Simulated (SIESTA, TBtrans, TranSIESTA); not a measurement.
## Transport through Cu(111) with the stacking steps -, first of a series

How does the conductance change along a series of junctions, the first being Cu(111) with the stacking steps -? The current runs along the third cell vector; the first and last atoms are layers of the leads.

Method: PBE, numerical atomic orbitals (DZP), PseudoDojo norm-conserving files converted to PSML; Green functions with half-infinite leads, in the first sound run; inputs show where later runs differ, in SIESTA 5.4.2, TranSIESTA 5.4.2 and TBtrans 5.4.2.

In doubt: a PseudoDojo file used here is known to give poor structures and forces, which bears on pressures, cells, forces and phonons.

### Step 1. Starting point

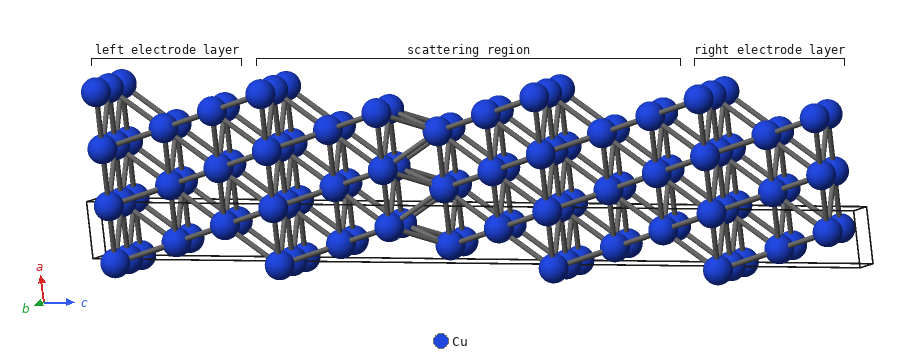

Start, viewed from the side, with the c axis across the page; copper blue. 3×2×1 cells are drawn. Some periodic images of atoms are drawn too.

The cell holds 14 atoms: 14 Cu. Cell: a = 2.574 Å, b = 2.574 Å, c = 29.422 Å, α = 90.0°, β = 90.0°, γ = 60.0°. Regions: left electrode layer, 3 atoms (3 Cu); scattering region, 8 atoms (8 Cu); right electrode layer, 3 atoms (3 Cu). The structure's axis is c.

As a file:

```xyz
14
Lattice="2.5739 0.0000 0.0000 1.2869 2.2290 0.0000 0.0000 0.0000 29.4218" Properties=species:S:1:pos:R:3 pbc="T T T"
Cu    0.0000    0.0000    1.0508
Cu    1.2869    0.7430    3.1523
Cu    2.5739    1.4860    5.2539
Cu    0.0000    0.0000    7.3554
Cu    1.2869    0.7430    9.4570
Cu    2.5739    1.4860   11.5586
Cu    1.2869    0.7430   13.6601
Cu    2.5739    1.4860   15.7617
Cu    0.0000    0.0000   17.8632
Cu    1.2869    0.7430   19.9648
Cu    2.5739    1.4860   22.0663
Cu    0.0000    0.0000   24.1679
Cu    1.2869    0.7430   26.2694
Cu    2.5739    1.4860   28.3710
```

### Step 2. Bulk run of the lead

The half-infinite leads enter through self-energies, which come from the Hamiltonian of one bulk principal layer. This run also gives the lead's Fermi level, to which the junction is matched.

File ELEC.fdf:

```
SystemLabel ELEC
NumberOfAtoms 3
NumberOfSpecies 1
%block ChemicalSpeciesLabel
  1 29 Cu
%endblock ChemicalSpeciesLabel
LatticeConstant 1.0 Ang
%block LatticeVectors
  2.573869 0.000000 0.000000
  1.286934 2.229036 0.000000
  0.000000 0.000000 6.304665
%endblock LatticeVectors
AtomicCoordinatesFormat Ang
%block AtomicCoordinatesAndAtomicSpecies
  0.000000 0.000000 1.050777 1
  1.286934 0.743012 3.152332 1
  2.573869 1.486024 5.253887 1
%endblock AtomicCoordinatesAndAtomicSpecies
XC.Functional GGA
XC.Authors PBE
PAO.BasisSize DZP
PAO.EnergyShift 0.01 Ry
PAO.SplitNorm 0.15
Mesh.Cutoff 300 Ry
ElectronicTemperature 300 K
Spin non-polarized
MaxSCFIterations 200
SCF.MustConverge true
SCF.DM.Tolerance 0.0001
SCF.H.Tolerance 0.001 eV
SCF.Mixer.Method Pulay
SCF.Mixer.Weight 0.05
SCF.Mixer.History 10
WriteMullikenPop 1
%block kgrid.MonkhorstPack
  10 0 0 0.0
  0 10 0 0.0
  0 0 16 0.0
%endblock kgrid.MonkhorstPack
Diag.ParallelOverK true
TS.HS.Save true
TS.DE.Save true
```

Launch:

```
> OMP_NUM_THREADS=1 mpirun -n 4 siesta ELEC.fdf > s0.lead.out
```

Log:

```text
[set-up: chosen lines alone; mixer, timer, moment and ruler lines and repeats of a warning are left out throughout]
                           *  WELCOME TO SIESTA  *
reinit: Reading from file ELEC.fdf
reinit: System Label: ELEC
Semicore shell(s) with  8 electrons included in the valence for Cu
%block PAO.Basis                 # Define Basis set
# WARNING: This information might be incomplete!
Cu                    5                    # Species label, number of l-shells
 n=3   0   1                         # n, l, Nzeta
   2.152
   1.000
 n=4   0   2                         # n, l, Nzeta
   6.292      4.520
   1.000      1.000
 n=3   1   1                         # n, l, Nzeta
   2.384
   1.000
 n=4   1   1                         # n, l, Nzeta
   6.292
   1.000
 n=3   2   2                         # n, l, Nzeta
   4.057      2.474
   1.000      1.000
%endblock PAO.Basis
siesta: System type = bulk
initatomlists: Number of atoms, orbitals, and projectors:      3    57    54
redata: Spin configuration                          = none
redata: Mesh Cutoff                                 =   300.0000 Ry
redata: Max. number of SCF Iter                     =      200
Total number of electrons:    57.000000
siesta: k-grid: Number of k-points = 860
Attempting to read DM from file... Failed...
InitMesh: MESH = 24 x 24 x 72 = 41472
InitMesh: Mesh cutoff (required, used) =   300.000   320.398 Ry
[...]
iscf     Eharris(eV)        E_KS(eV)     FreeEng(eV)     dDmax    Ef(eV) dHmax(eV)
   scf:    1   -15344.131937   -15433.377579   -15433.385290  1.852031  3.752233 26.736284
   scf:    2   -15457.492676   -15445.823510   -15445.830769  0.358534  2.918923 22.424273
   scf:    3   -15483.107431   -15474.978180   -15474.980257  1.241837 -0.849146  0.224823
   scf:    4   -15474.995008   -15474.990156   -15474.992374  0.023111 -0.817094  0.262112
   scf:    5   -15474.980132   -15474.987189   -15474.989606  0.070566 -0.986134  0.273293
   scf:    6   -15474.995264   -15474.992288   -15474.994626  0.016340 -0.992355  0.074581
   scf:    7   -15474.987157   -15474.990872   -15474.993134  0.008142 -1.040005  0.177979
   scf:    8   -15474.993247   -15474.992580   -15474.994893  0.005737 -1.014231  0.011071
mix: Pulay -- inversion failed, > SVD [rank/size] 4 / 7
   scf:    9   -15474.992582   -15474.992583   -15474.994900  0.000868 -1.014512  0.002954
   scf:   10   -15474.992583   -15474.992583   -15474.994900  0.000024 -1.014362  0.002208
   scf:   11   -15474.992583   -15474.992583   -15474.994900  0.000024 -1.014256  0.002043
   scf:   12   -15474.992583   -15474.992583   -15474.994900  0.000310 -1.012719  0.000623
   scf:   13   -15474.992583   -15474.992584   -15474.994899  0.000277 -1.013174  0.003967
   scf:   14   -15474.992583   -15474.992583   -15474.994900  0.000167 -1.012782  0.000613
   scf:   15   -15474.992583   -15474.992583   -15474.994900  0.000033 -1.012716  0.000002
SCF Convergence by DM+H criterion
max |DM_out - DM_in|         :     0.0000325302
max |H_out - H_in|      (eV) :     0.0000022301
SCF cycle converged after 15 iterations
[...]
siesta: E_KS(eV) =           -15474.9926
[...]
Max    0.000018    constrained
[...]
siesta: Final energy (eV):
siesta:  Band Struct. =   -2094.296910
siesta:       Kinetic =    7095.382599
siesta:       Hartree =    4651.602925
siesta:         Edftu =       0.000000
siesta:       Eso     =       0.000000
siesta:    Ext. field =       0.000000
siesta:         Exch. =   -1806.920002
siesta:         Corr. =     -95.827488
siesta:     Bulk bias =       0.000000
siesta:   Exch.-corr. =   -1902.747491
siesta:  Ion-electron =  -16525.326271
siesta:       Ion-ion =   -8793.904346
siesta:       Ekinion =       0.000000
siesta: D3 dispersion =       0.000000
siesta:         Total =  -15474.992583
siesta:         Fermi =      -1.012716
[...]
WARNING: BASIS_ENTHALPY and BASIS_HARRIS_ENTHALPY files are deprecated. They will be removed in future releases.
[...]
Mulliken Atomic Populations:
Atom #   charge [q] valence [e]  Species
     1    -0.000000   19.000000  Cu
     2     0.000000   19.000000  Cu
     3    -0.000000   19.000000  Cu
--------------------
 Total     0.000000
[...]
Job completed
Job completed
```

Wall time 14 s (4 MPI ranks of Arm Neoverse V1, shared host); peak memory 0.63 GiB.

This step gave:

```yaml
free_energy: -15474.9949 eV
fermi_energy: -1.013 eV
orbitals: 57
largest_coupling_past_the_next_principal_layer: 0 eV
```

SIESTA lists orbital radii in bohr. The longest on the lead's atoms, 6.29 bohr, is 3.33 Å, so two such orbitals overlap up to 6.66 Å; the nearest atoms of layers two apart are 8.54 Å apart. The projectors of the pseudopotentials let the Hamiltonian reach a little farther than the overlap.

The open system couples each principal layer to its neighbours alone. The stored Hamiltonian has no element past the next layer.

### Step 3. The junction at zero bias, 14 atoms, case reversed stacking steps 1

This step: PBE, numerical atomic orbitals (DZP), PseudoDojo norm-conserving files converted to PSML; open system by non-equilibrium Green functions (TranSIESTA 5.4.2).

Now the junction itself. A periodic cycle gives a start, then the density is found from Green functions with open boundaries, summed on a complex contour that starts below the deepest valence shell.

File DEV.fdf:

```
SystemLabel DEV
NumberOfAtoms 14
NumberOfSpecies 1
%block ChemicalSpeciesLabel
  1 29 Cu
%endblock ChemicalSpeciesLabel
LatticeConstant 1.0 Ang
%block LatticeVectors
  2.573869 0.000000 0.000000
  1.286934 2.229036 0.000000
  0.000000 0.000000 29.421770
%endblock LatticeVectors
AtomicCoordinatesFormat Ang
%block AtomicCoordinatesAndAtomicSpecies
  0.000000 0.000000 1.050777 1
  1.286934 0.743012 3.152332 1
  2.573869 1.486024 5.253887 1
  0.000000 0.000000 7.355442 1
  1.286934 0.743012 9.456997 1
  2.573869 1.486024 11.558552 1
  1.286934 0.743012 13.660107 1
  2.573869 1.486024 15.761662 1
  0.000000 0.000000 17.863217 1
  1.286934 0.743012 19.964772 1
  2.573869 1.486024 22.066327 1
  0.000000 0.000000 24.167882 1
  1.286934 0.743012 26.269437 1
  2.573869 1.486024 28.370992 1
%endblock AtomicCoordinatesAndAtomicSpecies
XC.Functional GGA
XC.Authors PBE
PAO.BasisSize DZP
PAO.EnergyShift 0.01 Ry
PAO.SplitNorm 0.15
Mesh.Cutoff 300 Ry
ElectronicTemperature 300 K
Spin non-polarized
MaxSCFIterations 200
SCF.MustConverge true
SCF.DM.Tolerance 0.002
SCF.H.Tolerance 0.03 eV
TS.SCF.DM.Tolerance 0.0001
TS.SCF.H.Tolerance 2.205e-04 Ry
SCF.Mixer.Method Pulay
SCF.Mixer.Weight 0.05
SCF.Mixer.History 10
WriteMullikenPop 1
%block kgrid.MonkhorstPack
  10 0 0 0.0
  0 10 0 0.0
  0 0 2 0.0
%endblock kgrid.MonkhorstPack
%block TS.Elecs
  Left
  Right
%endblock TS.Elecs
%block TS.Elec.Left
  HS ELEC.TSHS
  DM-init bulk
  chemical-potential Left
  semi-inf-direction -A3
  electrode-position 1
  bulk true
  Eta 0.0001 eV
  Out-of-core true
  tbt.Out-of-core false
%endblock TS.Elec.Left
%block TS.Elec.Right
  HS ELEC.TSHS
  DM-init bulk
  chemical-potential Right
  semi-inf-direction +A3
  electrode-position end -1
  bulk true
  Eta 0.0001 eV
  Out-of-core true
  tbt.Out-of-core false
%endblock TS.Elec.Right
%block TS.ChemPots
  Left
  Right
%endblock TS.ChemPots
%block TS.ChemPot.Left
  mu V/2
  contour.eq
    begin
      C-Left
      T-Left
    end
%endblock TS.ChemPot.Left
%block TS.Contour.C-Left
  part circle
  from -130.0 eV + V/2 to -10 kT + V/2
  points 40
  method g-legendre
%endblock TS.Contour.C-Left
%block TS.Contour.T-Left
  part tail
  from prev to inf
  points 10
  method g-fermi
%endblock TS.Contour.T-Left
%block TS.ChemPot.Right
  mu -V/2
  contour.eq
    begin
      C-Right
      T-Right
    end
%endblock TS.ChemPot.Right
%block TS.Contour.C-Right
  part circle
  from -130.0 eV - V/2 to -10 kT - V/2
  points 40
  method g-legendre
%endblock TS.Contour.C-Right
%block TS.Contour.T-Right
  part tail
  from prev to inf
  points 10
  method g-fermi
%endblock TS.Contour.T-Right
TS.Elecs.Neglect.Principal true
TS.Contours.Eq.Pole 2.5 eV
%block TS.Contours.nEq
  neq
%endblock TS.Contours.nEq
%block TS.Contour.nEq.neq
  part line
  from -|V|/2 - 5 kT to |V|/2 + 5 kT
  delta 0.02 eV
  method mid-rule
%endblock TS.Contour.nEq.neq
Diag.ParallelOverK true
SaveElectrostaticPotential true
DM.UseSaveDM true
SolutionMethod transiesta
TS.Voltage 0 eV
TS.SCF.dQ.Converge false
TS.Contours.nEq.Eta 0.005 eV
```

Launch:

```
> OMP_NUM_THREADS=1 mpirun -n 4 siesta DEV.fdf > s0.scf0.out
```

Log:

```text
[set-up: chosen lines alone; mixer, timer, moment and ruler lines and repeats of a warning are left out throughout]
                           *  WELCOME TO SIESTA  *
reinit: Reading from file DEV.fdf
reinit: System Label: DEV
Semicore shell(s) with  8 electrons included in the valence for Cu
# WARNING: This information might be incomplete!
siesta: System type = bulk
initatomlists: Number of atoms, orbitals, and projectors:     14   266   252
redata: Spin configuration                          = none
redata: Mesh Cutoff                                 =   300.0000 Ry
redata: Max. number of SCF Iter                     =      200
Total number of electrons:   266.000000
siesta: k-grid: Number of k-points = 116
Electrode: Left has very few k-points in the semi-infinite direction, at least 20 is recommended.
ts: Voltage                                         =    0.0000 Volts
ts: Electronic temperature                          =  300.000000 K
ts: Solution method                                 =    BTD
ts:           >> Electrodes <<
ts: >> Left
ts:   Semi-infinite direction for electrode         = negative wrt. E3
ts:   Chemical shift                                =    0.000000 eV
ts:   Electronic temperature                        =  300.000000 K
ts:   Bulk H, S in electrode region                 =    T
ts: >> Right
ts:   Semi-infinite direction for electrode         = positive wrt. E3
ts:   Chemical shift                                =    0.000000 eV
ts:   Electronic temperature                        =  300.000000 K
ts:   Bulk H, S in electrode region                 =    T
ts:            >> Residual contour <<
ts:    Number of poles                              =   16
ts:          >> Equilibrium contour <<
 Left principal cell is perfect!
 Right principal cell is perfect!
Attempting to read DM, EDM from TSDE file... Failed...
Attempting to read DM from file... Failed...
transiesta: Initialization run using siesta
InitMesh: MESH = 24 x 24 x 320 = 184320
InitMesh: Mesh cutoff (required, used) =   300.000   320.398 Ry
[...]
iscf     Eharris(eV)        E_KS(eV)     FreeEng(eV)     dDmax    Ef(eV) dHmax(eV)
   scf:    1   -71605.579305   -72022.305643   -72022.339796  1.980022  3.744267 31.643080
   scf:    2   -72018.495834   -72043.477996   -72043.507817  0.386925  2.806248138.118255
   scf:    3   -71576.417201   -71849.616588   -71849.653441  0.085034  3.259989303.554419
   scf:    4   -72085.520482   -71998.526198   -71998.553421  0.695672  0.589487236.833812
   scf:    5   -72196.873516   -72204.345512   -72204.354102  0.653959 -2.641943 42.595799
   scf:    6   -72209.886849   -72207.236152   -72207.245787  0.015186 -2.533555 37.765353
   scf:    7   -72208.666810   -72207.960536   -72207.970313  0.002030 -2.529296 36.157965
   scf:    8   -72217.120487   -72213.159715   -72213.170557  0.016845 -2.421164 23.462656
   scf:    9   -72216.082585   -72214.739744   -72214.750546  0.004700 -2.411756 17.304330
   scf:   10   -72217.071192   -72216.138146   -72216.148648  0.011424 -2.357529  8.794245
   scf:   11   -72215.585175   -72215.880581   -72215.891281  0.006824 -2.367593 10.458436
   scf:   12   -72216.072069   -72216.540128   -72216.549988  0.014388 -2.377116  4.836817
   scf:   13   -72213.915781   -72215.705878   -72215.715801  0.046883 -2.451765  9.458736
   scf:   14   -72216.867786   -72216.585215   -72216.595021  0.024876 -2.459068  3.014658
   scf:   15   -72216.574935   -72216.604111   -72216.613811  0.015677 -2.544768  1.109657
   scf:   16   -72216.631244   -72216.627850   -72216.637545  0.002046 -2.561215  1.359487
   scf:   17   -72216.630513   -72216.629226   -72216.638920  0.001747 -2.567983  1.202003
   scf:   18   -72216.633668   -72216.634647   -72216.644342  0.005706 -2.590663  0.178047
   scf:   19   -72216.634761   -72216.634746   -72216.644441  0.000249 -2.590679  0.037823
   scf:   20   -72216.634746   -72216.634805   -72216.644500  0.002279 -2.599221  0.081838
   scf:   21   -72216.634792   -72216.634831   -72216.644527  0.000655 -2.600547  0.059119
   scf:   22   -72216.634847   -72216.634844   -72216.644540  0.000100 -2.600273  0.011633
SCF Convergence by DM+H criterion
max |DM_out - DM_in|         :     0.0001000826
max |H_out - H_in|      (eV) :     0.0116330390
SCF cycle converged after 22 iterations
[...]
*  WELCOME TO TRANSIESTA  *
[...]
transiesta: Initializing bulk DM in electrodes.
[...]
transiesta: Charge distribution, target =    266.00000
Total charge                  [Q]  :    266.00122
Device                        [D]  :    151.76178
Left                          [E1] :    56.76342
Left                 / device [C1] :     0.23848
Right                         [E2] :    56.76342
Right                / device [C2] :     0.23754
Other                         [O]  :      0.23658
Excess charge                [dQ]  :  1.21603E-03
ts-q:         D        E1        C1        E2        C2         dQ
ts-q:   151.785    56.763     0.243    56.763     0.256  0.478E-01
[...]
iscf     Eharris(eV)        E_KS(eV)     FreeEng(eV)     dDmax    Ef(eV) dHmax(eV)
[... further lines left out ...]
ts-q:   151.734    56.763     0.288    56.763     0.269  0.542E-01
ts-scf:    4   -80961.636623   -80957.398080   -80957.398080  0.066640 -2.600273  4.555449
ts-q:   151.763    56.763     0.243    56.763     0.241  0.103E-01
ts-scf:    5   -80955.108700   -80956.345434   -80956.345434  0.017310 -2.600273  0.236790
ts-q:   151.763    56.763     0.240    56.763     0.239  0.487E-02
ts-scf:    6   -80956.170313   -80956.262283   -80956.262283  0.001316 -2.600273  0.088653
ts-q:   151.762    56.763     0.238    56.763     0.237  0.794E-03
ts-scf:    7   -80956.124807   -80956.196841   -80956.196841  0.000934 -2.600273  0.088690
ts-q:   151.763    56.763     0.238    56.763     0.236  0.287E-04
ts-scf:    8   -80956.153101   -80956.175579   -80956.175579  0.000430 -2.600273  0.073765
ts-q:   151.763    56.763     0.237    56.763     0.238  0.825E-03
ts-scf:    9   -80956.157001   -80956.165719   -80956.165719  0.000731 -2.600273  0.055905
ts-q:   151.763    56.763     0.236    56.763     0.236 -0.243E-02
ts-scf:   10   -80956.051633   -80956.111297   -80956.111297  0.000765 -2.600273  0.043274
ts-q:   151.763    56.763     0.238    56.763     0.238  0.281E-02
ts-scf:   11   -80956.258610   -80956.180908   -80956.180908  0.001047 -2.600273  0.065585
ts-q:   151.763    56.763     0.237    56.763     0.237  0.970E-04
ts-scf:   12   -80956.106848   -80956.146045   -80956.146045  0.000512 -2.600273  0.039606
ts-q:   151.763    56.763     0.237    56.763     0.237 -0.420E-03
ts-scf:   13   -80956.133470   -80956.140173   -80956.140173  0.000220 -2.600273  0.001808
ts-q:   151.763    56.763     0.237    56.763     0.237 -0.341E-03
ts-scf:   14   -80956.147884   -80956.143966   -80956.143966  0.000052 -2.600273  0.005377
ts-q:   151.763    56.763     0.237    56.763     0.237 -0.412E-03
ts-scf:   15   -80956.142505   -80956.143292   -80956.143292  0.000027 -2.600273  0.000528
SCF Convergence by DM+H criterion
max |DM_out - DM_in|         :     0.0000268857
max |H_out - H_in|      (eV) :     0.0005278810
     Q(TS) - Q(dev)          :    -0.0004122225
SCF cycle converged after 15 iterations
[...]
siesta: E_KS(eV) =           -72216.6067
[...]
Max    0.237684    constrained
[...]
Max    0.035223    constrained
[...]
transiesta: Charge distribution, target =    266.00000
Total charge                  [Q]  :    265.99959
Device                        [D]  :    151.76280
Left                          [E1] :    56.76342
Left                 / device [C1] :     0.23667
Right                         [E2] :    56.76342
Right                / device [C2] :     0.23670
Other                         [O]  :      0.23658
Excess charge                [dQ]  : -4.12222E-04
[...]
siesta: Final energy (eV):
siesta:  Band Struct. =  -10193.706781
siesta:       Kinetic =   33111.765544
siesta:       Hartree =   21287.383014
siesta:         Edftu =       0.000000
siesta:       Eso     =       0.000000
siesta:    Ext. field =       0.000000
siesta:         Exch. =   -8432.289122
siesta:         Corr. =    -447.201790
siesta:     Bulk bias =       0.000000
siesta:   Exch.-corr. =   -8879.490912
siesta:  Ion-electron =  -76698.300164
siesta:       Ion-ion =  -41037.964136
siesta:       Ekinion =       0.000000
siesta: D3 dispersion =       0.000000
siesta:         Total =  -72216.606653
ts:         E-dN  =       0.000000
ts:     Band Stru =   -5818.691322
ts:       Kinetic =   18924.225732
ts:      Ion-elec =  -71250.296991
ts:         Total =  -80956.143292
siesta:         Fermi =      -2.600273
siesta: Atomic forces (eV/Ang):
siesta:      1    0.000000   -0.000000   -0.004184
siesta:      2   -0.000002   -0.000001    0.001666
siesta:      3   -0.000033   -0.000019    0.215895
siesta:      4    0.000008    0.000005    0.027790
siesta:      5   -0.000000   -0.000001    0.030884
siesta:      6   -0.000107   -0.000062    0.018976
siesta:      7    0.000107    0.000061   -0.013437
siesta:      8    0.000000    0.000000   -0.035223
siesta:      9   -0.000002   -0.000001   -0.009190
siesta:     10    0.000001   -0.000000   -0.004286
siesta:     11   -0.000015   -0.000001    0.007004
siesta:     12    0.000030    0.000017   -0.237684
siesta:     13    0.000002    0.000002   -0.001549
siesta:     14   -0.000000    0.000000    0.004140
siesta: ----------------------------------------
siesta:    Tot   -0.000012   -0.000000    0.000801
[...]
WARNING: BASIS_ENTHALPY and BASIS_HARRIS_ENTHALPY files are deprecated. They will be removed in future releases.
[...]
Mulliken Atomic Populations:
Atom #   charge [q] valence [e]  Species
     1    -0.000000   19.000000  Cu
     2     0.000045   18.999955  Cu
     3    -0.000088   19.000088  Cu
     4    -0.001146   19.001146  Cu
     5     0.003964   18.996036  Cu
     6    -0.002505   19.002505  Cu
     7    -0.002666   19.002666  Cu
     8     0.003900   18.996100  Cu
     9    -0.001440   19.001440  Cu
    10     0.000176   18.999824  Cu
    11     0.000234   18.999766  Cu
    12    -0.000092   19.000092  Cu
    13     0.000031   18.999969  Cu
    14    -0.000000   19.000000  Cu
--------------------
 Total     0.000412
[...]
Job completed
Job completed
```

It took 2.3 min on 4 MPI ranks; peak memory 0.8 GiB.

This step gave:

```yaml
orbitals: 266
excess_charge_of_the_open_region: -4.12e-4 e
```

The open region is not held to a fixed charge; it ends 4.1e-4 electron under neutrality, which is small.

(Continued in part 2 of 4.)

[Logs are printed without paths, hosts, clocks, repeated set-up lines and the standing remarks that a program may print on its own settings, such as how far it seeks lower states.]

[Hosts, paths, dates, database ids (printed as entryN), source tags and the programs' standing remarks are cut or masked in the printed files.]

[The hand estimate by Mott's formula is printed only where it lies within 25 % of the full integral.]
